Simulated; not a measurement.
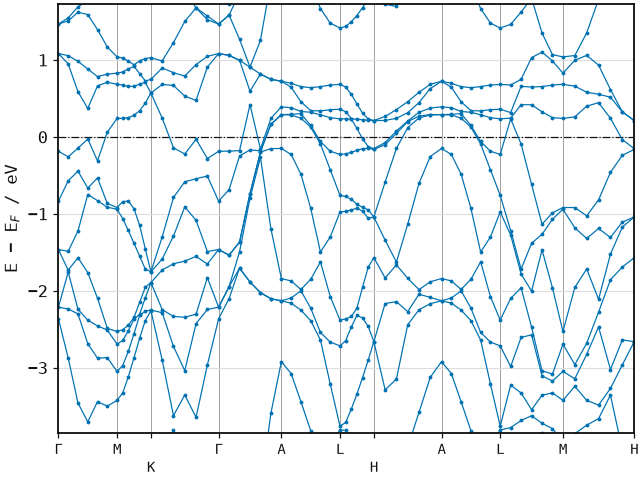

Band structure. Energies are counted from the Fermi level. The path runs straight from each named point to the next. The path has few k points, so lines between them are rough.

Question: What lattice type does the k path imply?

Answer: A hexagonal (primitive) lattice: the path Γ–M–K–Γ–A–L–H–A–L–M–H runs through the special points of its Brillouin zone.

System: ZrO5, space group P6/mmm, 6 atoms in the cell; a = 4.37 Å, b = 4.37 Å, c = 3.54 Å, α = 90.00°, β = 90.00°, γ = 60.00°.

Computed with an electronic-structure code: DFT with r2SCAN, PAW plane waves, no spin polarisation, 9×9×10 k mesh, 500 eV cutoff, Fermi-Dirac smearing of 0.1 eV.

Question: Is there a gap at the Fermi level?

Answer: A metal: bands cross the Fermi level along this path.

Question: Which levels at H lie nearest to the Fermi level?

Answer: At H the nearest levels lie 0.15 eV below and 0.21 eV above the Fermi level.

Question: By band count a gap could open at this filling. What closes it?

Answer: The last band that the electron count would fill rises to 0.30 eV above the Fermi level between A and L, leaving holes there, and the next band dips to 0.31 eV below it between Γ and M, holding electrons: an overlap of 0.61 eV.

The structure was built from a prototype or by substitution, so it need not be a known phase. The cell is at −14 GPa in this functional.

Timing: the run behind this (6 atoms in its input) took 34 s on one thread (processor not recorded). The program was a development build.
